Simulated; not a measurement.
**V2NS2 MXene monolayer in a perpendicular field**

Aim: how the V2NS2 MXene monolayer screens a field along its normal, and what the field does to its bands. A positive field points along +c.

Method: plane-wave DFT, PBE-D3(BJ), built-in PAW.

## 1. The starting structure

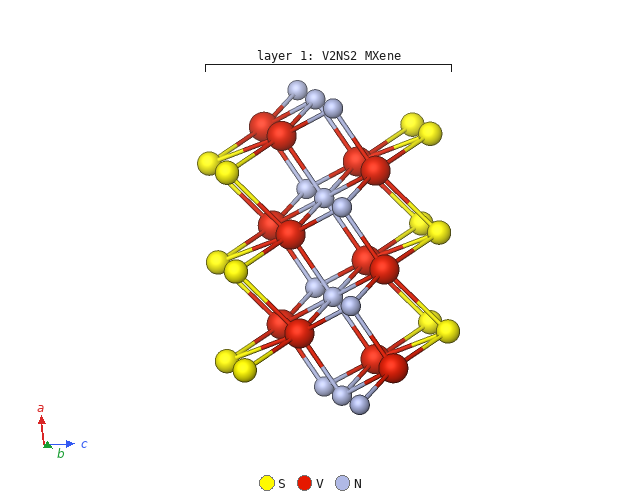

Start, viewed from the side, with the c axis across the page; sulfur yellow, vanadium red, nitrogen light blue. 3×2×1 cells are drawn. Some periodic images of atoms are drawn too.

The cell holds 5 atoms: 2 S, 2 V and 1 N. Its edges and angles: a = 2.941 Å, b = 2.941 Å, c = 42.589 Å, α = 90.0°, β = 90.0°, γ = 120.0°. Vacuum lies along c.

## 2. Relaxation

The starting cell is a guess, so the in-plane lattice and the atoms are relaxed first, with the slab cut off from its images along the normal.

File input.yaml:

```yaml
crystal:
  lattice:
    - [2.940652, 0.0, 0.0]
    - [-1.470326, 2.5466793357, 0.0]
    - [0.0, 0.0, 42.589237261]
  atoms:
    - { symbol: S, position: [0.3333333333, 0.6666666667, 0.4320340345] }
    - { symbol: V, position: [0.6666666667, 0.3333333333, 0.4727559588], spin: 2.0 }
    - { symbol: "N", position: [0.0, 0.0, 0.5] }
    - { symbol: V, position: [0.3333333333, 0.6666666667, 0.5272440412], spin: 2.0 }
    - { symbol: S, position: [0.6666666667, 0.3333333333, 0.5679659655] }
  periodic: [true, true, false]
magnetization:
  spin_polarized: true
kpoints:
  mp_grid: { grid: [12, 12, 1] }
hamiltonian:
  xc: pbe
  dispersion: d3bj
scf:
  occupations: { method: fermi_dirac, width: 0.05 }
  convergence: { dr2_threshold: 1.0e-09 }
relax:
  f_tol: 0.004
  max_steps: 90
  cell: {}
output:
  write_potential: true
  write_density: true
  volumetric_format: npy
```

Launch:

```
$ dft run input.yaml --threads 2 --pin off --max-ram 3072MiB --backend cpu --events-out ev --progress --plain --runs-dir out
```

Numbers of over 12 decimals in the logs are rounded to 6 here.

What it wrote:

```text
Warning: relax.cell: scf.convergence.dr2_threshold = 1e-9 eV is looser than the 2.00561561724e-10 eV advised for a relaxation that steers and ends on the stress (1e-10 eV for each atom of the cell: 5, times the square of relax.cell.stress_2d_tol = 0.05 N/m over 15.8 Å (the atoms' height at the walk's start and 5 Å past either face), 3.167e-2 GPa, over a crystal's default 0.05). What an SCF threshold leaves in a stress goes as its square root, and in the free energy as the threshold itself, and one threshold admits the most on a small cell: [figures from the program's tests cut] Set scf.convergence.dr2_threshold to 2.00561561724e-10 eV or tighter. [rest of the remark cut]
Engine: dft, x86_64-unknown-linux-gnu
Pseudopotentials: kind: paw
Pseudopotential: S, paw, valence charge 6, recommended cutoff 420 eV (normal), S.paw
Pseudopotential: V, paw, valence charge 13, recommended cutoff 420 eV (normal), V.paw
Pseudopotential: N, paw, valence charge 5, recommended cutoff 420 eV (normal), N.paw
Functional definition: PBE
  parameter kappa = 0.804
  parameter beta = 0.066725
  exchange = pbe_x(kappa = kappa, mu = beta*pi^2/3)
  correlation = pbe_c(beta = beta)
Crystal: 5 atoms, lattice volume = 318.946 Å³
Basis set: ecut = 420 eV, 6143 PW (Γ), exchange–correlation on 40×40×576 points (8 copies of the dense FFT grid, shifted against one another)
Bands: 29, of which v1, the nominal top of the filled ones, is band 22 counted from 1 (21 counted from 0)
Symmetry: 12 space group operations
Space group: P-3m1 (ITA 164), of the structure as read, at distance tolerance 6.8e-5 Å
Magnetic group: BNS 164.85 (UNI 1315), of the structure as read, at distance tolerance 6.8e-5 Å
k-points: 19 of 144
Non-local potential: S, projectors of the file, l = 0: 2, l = 1: 2, l = 2: 2
Non-local potential: V, projectors of the file, l = 0: 3, l = 1: 2, l = 2: 3, l = 3: 1
Non-local potential: N, projectors of the file, l = 0: 2, l = 1: 2, l = 2: 1
PAW form: soft (Blöchl's): semilocal exchange-correlation on the pseudo side does not see the compensation charge
PAW one-centre angular grid: S, 110 points (default); XC on 64 Gauss nodes
PAW one-centre angular grid: V, 590 points (default); XC on 64 Gauss nodes
PAW one-centre angular grid: N, 110 points (default); XC on 64 Gauss nodes
Initial density: superposition of atomic densities (neutral atoms: chi_scale 0, normalization atom)
Starting moments: Σ|m| = 4 μB on 2 of 5 sites
Initial wavefunctions: pseudopotential atomic-orbital guess
Functional: x = pbe(κ = 0.804, μ = 0.219515), c = pbe(β = 0.066725)
SCF iter   1: F=—  HF=-8021.091261 eV  |F-HF|=—  |Δ(HF+E_count)|=         —  Δρ=3.85e-2 (↑3.85e-2 ↓2.46e-2)  dr2=1.32e1  dr2_m=1.02e0  M=1.909 μB ∫|m|=2.693 μB  β_m=0.30  ethr=3.10e-3  ⟨swp⟩=16.5  Hψ=9212  notcnv=0
Mixer restart at iter 1: flushing history
preconditioner: auto → LDOS  [metal: Δε(μ)=0.018 eV  Ē_g=9.091 eV  σ=0.050 eV  W_gap=0.09  n_scr=26 (ndim 8)  ℏωp=10.8 eV  f_vac=0.770  D(μ)=4.29/eV (n_scr^D=20)]
spin=Collinear: LDOS preconditioning applied to the charge; magnetization (m = ρ↑ − ρ↓) channel mixes plain (no charge-response kernel on spin).
SCF iter   2: F=—  HF=-8019.681076 eV  |F-HF|=—  |Δ(HF+E_count)|=    1.41e0  Δρ=2.85e-2 (↑2.85e-2 ↓1.81e-2)  dr2=6.64e0  dr2_m=6.11e-1  M=1.711 μB ∫|m|=2.567 μB  β_m=0.60  ethr=3.10e-3  ⟨swp⟩=3.2  Hψ=2207  notcnv=0  defer=37
SCF iter   3: F=—  HF=-8018.742400 eV  |F-HF|=—  |Δ(HF+E_count)|=   9.39e-1  Δρ=6.71e-3 (↑6.01e-3 ↓6.71e-3)  dr2=1.43e-1  dr2_m=8.82e-2  M=1.191 μB ∫|m|=1.953 μB  β_m=0.60  ethr=3.10e-3  ⟨swp⟩=4.0  Hψ=2895  notcnv=0  defer=33
SCF iter   4: F=—  HF=-8019.155983 eV  |F-HF|=—  |Δ(HF+E_count)|=         —  Δρ=1.53e-2 (↑1.47e-2 ↓1.53e-2)  dr2=1.64e-2  dr2_m=6.51e-1  M=0.261 μB ∫|m|=0.572 μB  β_m=1.00  ethr=3.32e-4  ⟨swp⟩=3.5  Hψ=2515  notcnv=0  defer=29  κ⁻¹=1.0e-2(r=2)
SCF iter   5: F=—  HF=-8019.016229 eV  |F-HF|=—  |Δ(HF+E_count)|=   1.40e-1  Δρ=3.17e-3 (↑2.76e-3 ↓3.17e-3)  dr2=1.34e-2  dr2_m=2.45e-2  M=0.122 μB ∫|m|=0.238 μB  β_m=0.60  ethr=1.16e-4  ⟨swp⟩=4.0  Hψ=2978  notcnv=0  defer=29
SCF iter   6: F=—  HF=-8019.014173 eV  |F-HF|=—  |Δ(HF+E_count)|=   2.06e-3  Δρ=1.93e-3 (↑1.42e-3 ↓1.93e-3)  dr2=3.68e-3  dr2_m=7.80e-3  M=0.074 μB ∫|m|=0.147 μB  β_m=0.80  ethr=3.12e-5  ⟨swp⟩=4.0  Hψ=2403  notcnv=0  defer=4
SCF iter   7: F=—  HF=-8019.014984 eV  |F-HF|=—  |Δ(HF+E_count)|=   8.12e-4  Δρ=4.17e-4 (↑3.74e-4 ↓4.17e-4)  dr2=2.51e-3  dr2_m=1.39e-4  M=0.011 μB ∫|m|=0.018 μB  β_m=0.72  ethr=8.56e-6  ⟨swp⟩=3.4  Hψ=2642  notcnv=0  defer=4
SCF iter   8: F=—  HF=-8019.014735 eV  |F-HF|=—  |Δ(HF+E_count)|=   2.50e-4  Δρ=1.23e-4 (↑9.31e-5 ↓1.23e-4)  dr2=1.54e-4  dr2_m=3.24e-6  M=0.002 μB ∫|m|=0.003 μB  β_m=0.76  ethr=5.84e-6  ⟨swp⟩=2.8  Hψ=1838  notcnv=0
SCF iter   9: F=—  HF=-8019.014746 eV  |F-HF|=—  |Δ(HF+E_count)|=   1.17e-5  Δρ=2.83e-5 (↑2.71e-5 ↓2.83e-5)  dr2=8.80e-6  dr2_m=9.42e-7  M=0.002 μB ∫|m|=0.002 μB  β_m=0.77  ethr=3.59e-7  ⟨swp⟩=3.3  Hψ=2350  notcnv=0
SCF iter  10: F=—  HF=-8019.014749 eV  |F-HF|=—  |Δ(HF+E_count)|=   2.80e-6  Δρ=1.06e-5 (↑1.06e-5 ↓1.01e-5)  dr2=2.15e-7  dr2_m=2.46e-7  M=0.001 μB ∫|m|=0.001 μB  β_m=0.83  ethr=2.05e-8  ⟨swp⟩=3.2  Hψ=2354  notcnv=0
SCF iter  11: F=—  HF=-8019.014750 eV  |F-HF|=—  |Δ(HF+E_count)|=   8.71e-7  Δρ=4.81e-6 (↑2.74e-6 ↓4.81e-6)  dr2=2.82e-8  dr2_m=3.49e-8  M=0.000 μB ∫|m|=0.000 μB  β_m=0.87  ethr=5.00e-10  ⟨swp⟩=3.6  Hψ=2686  notcnv=0
SCF iter  12: F=—  HF=-8019.014750 eV  |F-HF|=—  |Δ(HF+E_count)|=   8.26e-8  Δρ=1.01e-6 (↑1.01e-6 ↓8.36e-7)  dr2=2.08e-9  dr2_m=1.88e-9  M=0.000 μB ∫|m|=0.000 μB  β_m=0.90  ethr=6.57e-11  ⟨swp⟩=3.2  Hψ=2489  notcnv=0
SCF iter  13: F=—  HF=-8019.014750 eV  |F-HF|=—  |Δ(HF+E_count)|=   5.65e-9  Δρ=2.98e-7 (↑2.98e-7 ↓2.75e-7)  dr2=6.88e-10  dr2_m=1.37e-10  M=-0.000 μB ∫|m|=0.000 μB  β_m=0.84  ethr=4.83e-12  ⟨swp⟩=3.7  Hψ=2631  notcnv=0
SCF iter  14: F=-8019.014750 eV  HF=-8019.014750 eV  |F-HF|=1.76e-9  |Δ(HF+E_count)|=  3.82e-10  Δρ=8.60e-8 (↑8.60e-8 ↓6.90e-8)  dr2=4.09e-11  dr2_m=4.16e-12  M=-0.000 μB ∫|m|=0.000 μB  ethr=1.60e-12  ⟨swp⟩=8.3  Hψ=8210  notcnv=0
WARN: the starting moments were not kept: the SCF closed with an absolute magnetisation of 5.8e-6 μB, where they sum to 4 μB in size (2 sites). That is at most 0.1 of that sum. Measured as dr2_m measures the in/out step, that magnetisation stands 6.0e-12 eV from none, at or under the dr2_threshold of 1.0e-9 eV: it is no larger than a step whose dr2_m would equal this threshold. The system may hold no moment; this SCF [...]
SCF 1 converged in 14 iterations: F = -8019.014750 eV  dr2 = 4.09e-11
[...]
relax step   5: F+E_penalty+E_count = -8019.47746239 eV  Δ(F+E_penalty+E_count) = +1.964e-5 eV  max|allowed force component| = 4.574e-3 eV/Å  Δτ_max = 0.0045 Å  P = -0.039 N/m  Ω = 340.222 Å³  energy of the carried Pulay correction = -4.959e-3 eV  fix = [c, alpha, beta]  reactions: c -0.000 N/m  (8 SCF iters, accepted)
[...]
relax step   6: F+E_penalty+E_count = -8019.47751031 eV  Δ(F+E_penalty+E_count) = -4.792e-5 eV  max|allowed force component| = 7.943e-4 eV/Å  Δτ_max = 0.0010 Å  P = +0.007 N/m  Ω = 340.052 Å³  energy of the carried Pulay correction = -4.920e-3 eV  fix = [c, alpha, beta]  reactions: c +0.000 N/m  (7 SCF iters, accepted)
[...]
relax step   7: F+E_penalty+E_count = -8019.48482231 eV  Δ(F+E_penalty+E_count) = -7.312e-3 eV  max|allowed force component| = 9.446e-4 eV/Å  Δτ_max = 0.0000 Å  P = +0.170 N/m  Ω = 340.052 Å³  fix = [c, alpha, beta]  reactions: c +0.000 N/m  stress off target by 1.70e-1 N/m on what of the cell is left free  SCF on the basis re-selected at this cell (its energy is not comparable with the rows above)  (6 SCF iters)
[...]
relax step   8: F+E_penalty+E_count = -8019.48477425 eV  Δ(F+E_penalty+E_count) = +4.806e-5 eV  max|allowed force component| = 1.987e-3 eV/Å  Δτ_max = 0.0013 Å  P = -0.005 N/m  Ω = 340.510 Å³  energy of the carried Pulay correction = -1.058e-4 eV  fix = [c, alpha, beta]  reactions: c -0.000 N/m  (8 SCF iters, accepted)
iter 1 solved again at ethr=1.08e-7 eV; its pass at ethr=3.10e-3 eV (dr2=4.62e-5 eV) is discarded
SCF iter   1: F=—  HF=-8019.484664 eV  |F-HF|=—  |Δ(HF+E_count)|=         —  Δρ=4.31e-6 (↑4.31e-6 ↓4.31e-6)  dr2=2.04e-8  dr2_m=2.19e-12  M=-0.000 μB ∫|m|=0.000 μB  β_m=0.65  ethr=1.08e-7  ⟨swp⟩=6.7  Hψ=14858  notcnv=0
preconditioner: auto → LDOS  [metal: Δε(μ)=0.020 eV  Ē_g=7.832 eV  σ=0.050 eV  W_gap=0.10  n_scr=22 (ndim 8)  ℏωp=10.5 eV  f_vac=0.788  D(μ)=2.85/eV (n_scr^D=16)]
spin=Collinear: LDOS preconditioning applied to the charge; magnetization (m = ρ↑ − ρ↓) channel mixes plain (no charge-response kernel on spin).
SCF iter   2: F=—  HF=-8019.484866 eV  |F-HF|=—  |Δ(HF+E_count)|=   2.02e-4  Δρ=1.57e-6 (↑1.57e-6 ↓1.57e-6)  dr2=1.04e-8  dr2_m=8.54e-13  M=-0.000 μB ∫|m|=0.000 μB  β_m=0.45  ethr=4.74e-11  ⟨swp⟩=5.0  Hψ=3684  notcnv=0
SCF iter   3: F=—  HF=-8019.484875 eV  |F-HF|=—  |Δ(HF+E_count)|=   9.51e-6  Δρ=1.08e-6 (↑1.08e-6 ↓1.08e-6)  dr2=1.68e-9  dr2_m=5.54e-13  M=-0.000 μB ∫|m|=0.000 μB  β_m=0.58  ethr=2.41e-11  ⟨swp⟩=3.3  Hψ=2004  notcnv=0
SCF iter   4: F=-8019.484892 eV  HF=-8019.484891 eV  |F-HF|=9.57e-7  |Δ(HF+E_count)|=   1.58e-5  Δρ=1.83e-7 (↑1.83e-7 ↓1.81e-7)  dr2=1.65e-10  dr2_m=9.08e-14  M=-0.000 μB ∫|m|=0.000 μB  ethr=2.33e-12  ⟨swp⟩=13.1  Hψ=9570  notcnv=0
the starting moments were not kept: the SCF closed with an absolute magnetisation of 9.6e-7 μB, where they sum to 4 μB in size (2 sites). That is at most 0.1 of that sum. Measured as dr2_m measures the in/out step, that magnetisation stands 2.8e-13 eV from none, at or under the dr2_threshold of 1.0e-9 eV: it is no larger than a step whose dr2_m would equal this threshold.
SCF 9 converged in 4 iterations: F = -8019.484892 eV  dr2 = 1.65e-10
relax step   9: F+E_penalty+E_count = -8019.48489215 eV  Δ(F+E_penalty+E_count) = -1.179e-4 eV  max|allowed force component| = 1.998e-3 eV/Å  Δτ_max = 0.0000 Å  P = -0.003 N/m  Ω = 340.510 Å³  fix = [c, alpha, beta]  reactions: c -0.000 N/m  stress off target by 3.08e-3 N/m on what of the cell is left free  SCF on the basis re-selected at this cell (its energy is not comparable with the rows above)  (4 SCF iters)
basis re-selected at this cell: Δ(F+E_penalty+E_count) = -1.179e-4 eV, ΔP = +0.002 N/m vs the last step (what re-selecting the basis moved, of the pressure what is left beyond the Pulay correction that the steps carried, after the strain that the cell walked since its last selection, with what the two solves' SCF thresholds leave and, on support functions, any second-order correction that the steps lacked; it is no m [...]
WARN: The output density's exchange-correlation potential varies sharply where the density is thin. Do not read a vacuum level from v_tot or v_xc, or from such a field of the output density. On a cell that repeats whose density bears no net charge and no dipole along the vacuum's axis use v_es (v_loc + v_h of the components); under efield.dipole_correction with no amplitude use v_es + v_field, which holds any externa [...]
SCF converged after 4 iterations
Magnetization: -0.0000 μB (21.5000 up, 21.5000 down)
Absolute magnetization: 0.0000 μB (∫|ρ↑−ρ↓|, with the PAW one-centre terms)
Spin contamination: 0.0000 ħ² per cell (⟨S²⟩ above its minimum at these occupations)
Per-site moments (μB) at R_I (Å): [(1.3898908979365265e-9, 0.973020), (-2.982680419488626e-7, 0.841292), (7.900912625356595e-8, 0.841292), (-2.982680418551646e-7, 0.841292), (1.389890910902651e-9, 0.973020)]
Free energy (F): -8019.484892 eV
Harris-Foulkes:  -8019.484891 eV  (|F-HF|=9.57e-7)
Internal energy: -8019.461983 eV  (E = F + TS)
E sigma→0 (E₀):  -8019.473438 eV
Entropy (-TS):   -0.022909 eV (-4.582 meV/atom)
Fermi energy:    -5.271626 eV
--- Per-component energies (eV) ---
  E_band       = -1122.547893
  E_kinetic    = 1022.451675
  E_local      = -185191.897859  (includes V_loc(G=0)·N_el)
  E_nonlocal   = 8.729546
  E_hartree    = 92023.299476
  E_xc         = -517.853713
  E_vxc        = -585.723326  (∫ρ·V_xc dr)
  E_paw        = -3552.180966  (= ΣΔE_a)
  E_vpaw       = -422.708893  (= ΣTr[D̂ρ^β])
  E_aug_tail   = 0.000642  (compensation charges beyond the density's cutoff)
  E_ewald      = 88189.811926
  E_disp       = -1.822710  (pairwise vdW)
  E_smearing   = -0.022909  (= −TS)
  E_closure    = -0.000000  (closes the sum)
  Σ components = -8019.484892   (vs F -8019.484892, Δ=0.00e0)
--- Forces (eV/Å), atoms counted from 1 ---
  atom   1  S      0.00000000     0.00000000     0.00023861
  atom   2  V      0.00000000    -0.00000000     0.00199795
  atom   3  N      0.00000000     0.00000000     0.00000000
  atom   4  V     -0.00000000     0.00000000    -0.00199795
  atom   5  S      0.00000000    -0.00000000    -0.00023861
  max |Σ_I F_I| component: 1.85e-17 eV/Å
--- 2D stress c σ (N/m, compression-positive) ---
       -0.003085      -0.000000      -0.000000
       -0.000000      -0.003085      -0.000000
       -0.000000      -0.000000      -0.000000
  P = ½ c Tr σ = -0.0031 N/m
--- Band table (eV; the first three rows and the last of 38) ---
  k-point 0 ↑: bands = [... 18 lower, -6.5037, -6.5037, -5.8409, -5.0612, -5.0612, -4.7421, -4.7421, -4.3331, ... 3 higher]
  k-point 1 ↑: bands = [... 18 lower, -6.7393, -6.6986, -6.0419, -5.0919, -5.0898, -4.7225, -4.5463, -4.0670, ... 3 higher]
  k-point 2 ↑: bands = [... 18 lower, -7.1403, -6.7888, -6.5390, -5.2484, -5.0703, -4.6159, -4.0845, -3.8826, ... 3 higher]
  k-point 18 ↓: bands = [... 18 lower, -8.6925, -8.6925, -5.3941, -5.3941, -5.2644, -4.0932, -4.0932, -3.7755, ... 3 higher]
  the weakly bound empty levels are not read free of the cell's end (no_gap_told)
--- Relaxed structure (7 steps of the walk, 7 accepted, 2 SCFs on fresh bases) ---
  F+E_penalty+E_count = -8019.48489215 eV   max|allowed force component| = 1.998e-3 eV/Å   (the final SCF, on the basis selected at the relaxed cell)
  cell:  # Å, volume = 340.5101 Å³
    - [3.038434, 0, 0]
    - [-1.519217, 2.631361, 0]
    - [0, 0, 42.589237261]
  atoms:
    - { symbol: S, position: [0.333333, 0.666667, 0.438547] }
    - { symbol: V, position: [0.666667, 0.333333, 0.475574] }
    - { symbol: N, position: [0, 0, 0.5] }
    - { symbol: V, position: [0.333333, 0.666667, 0.524426] }
    - { symbol: S, position: [0.666667, 0.333333, 0.561453] }
```

Run time: 6.5 min. Hardware: 2 threads of Intel Xeon at 2.50GHz (Skylake/Cascade Lake), shared host; peak memory 0.82 GiB; 10 min of CPU time.

The steps of the relaxation:

```
step  energy less that of the first step (eV)  largest force component (eV/Å)  volume (Å³)
   1                                   0.0000                          1.5923       318.95
   2                                  -0.4115                          0.3509       330.89
   3                                  -0.4472                          0.2420       343.39
   4                                  -0.4627                          0.0256       339.59
   5                                  -0.4627                          0.0046       340.22
   6                                  -0.4628                          0.0008       340.05
  7*                                  -0.4701                          0.0009       340.05
   8                                  -0.4700                          0.0020       340.51
  9*                                  -0.4701                          0.0020       340.51
```

Relaxation steps marked * repeat the geometry before them on a plane-wave basis chosen anew for their cell, so energy and pressure can jump there.

Forces are held to the 12 operations that the run works with; a distortion that breaks them can't arise in this run.

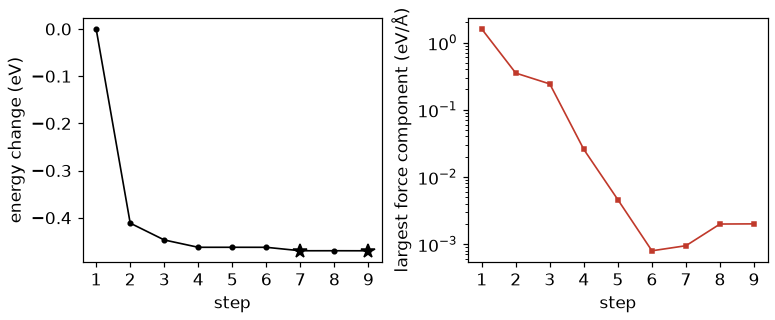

Energy and largest force along the relaxation. Stars mark steps on a basis chosen anew.

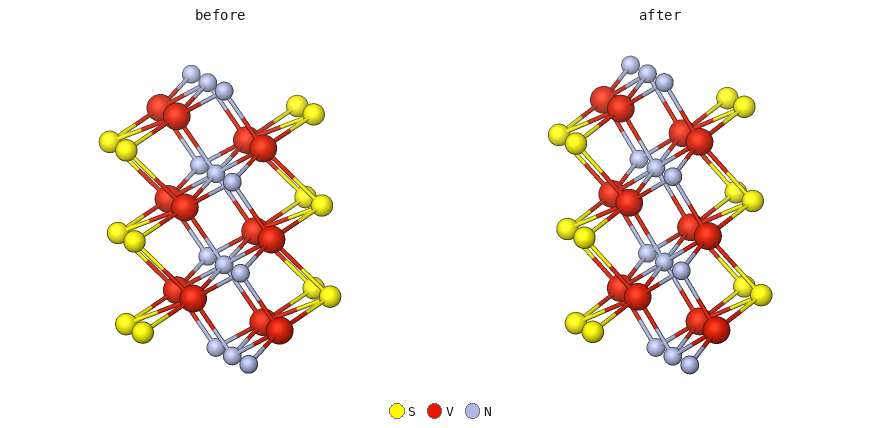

The structure before and after the relaxation, drawn at the same scale.

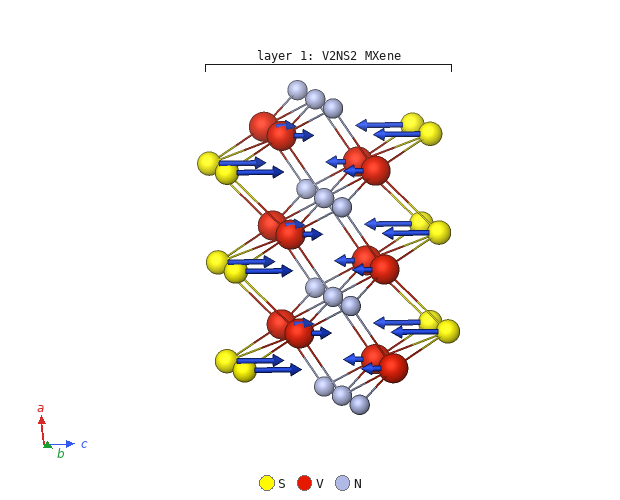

Displacements in the relaxation, exaggerated, measured against the changing cell; the longest in the cell stands for 0.28 Å. 3×2×1 cells are drawn. Some periodic images of atoms are drawn too.

```
cell as run  before  after  change
      a (Å)   2.941  3.038  +3.3 %
      b (Å)   2.941  3.038  +3.3 %
```

The atoms that moved most (Å, along periodic axes as changes of fractional coordinates times the final cell, across vacuum about the mean position):

```
atom     dx     dy      dz  length
  S1  0.000  0.000   0.277   0.277
  S5  0.000  0.000  -0.277   0.277
  V2  0.000  0.000   0.120   0.120
  V4  0.000  0.000  -0.120   0.120
```

Final coordinates:

```xyz
5
Lattice="3.0384 0.0000 0.0000 -1.5192 2.6314 0.0000 0.0000 0.0000 42.5892" Properties=species:S:1:pos:R:3
S     0.0000    1.7542   18.6774
V     1.5192    0.8771   20.2543
N     0.0000    0.0000   21.2946
V     0.0000    1.7542   22.3349
S     1.5192    0.8771   23.9118
```

Numbers from this step:

- energy at zero smearing: -8019.4734 eV

The lattice constant a goes from 2.941 to 3.038 Å.

(Continued in part 2 of 2.)

[Logs are printed without paths, hosts, clocks, repeated set-up lines and the standing remarks that a program may print on its own settings, such as how far it seeks lower states.]

[Hosts, paths, dates, database ids (printed as entryN), source tags and the programs' standing remarks are cut or masked in the printed files.]

[Maps of the electrostatic potential energy from the program leave out the sawtooth potential of an applied field or a dipole correction, so their vacuum need not be flat; planar profiles and work functions include it.]
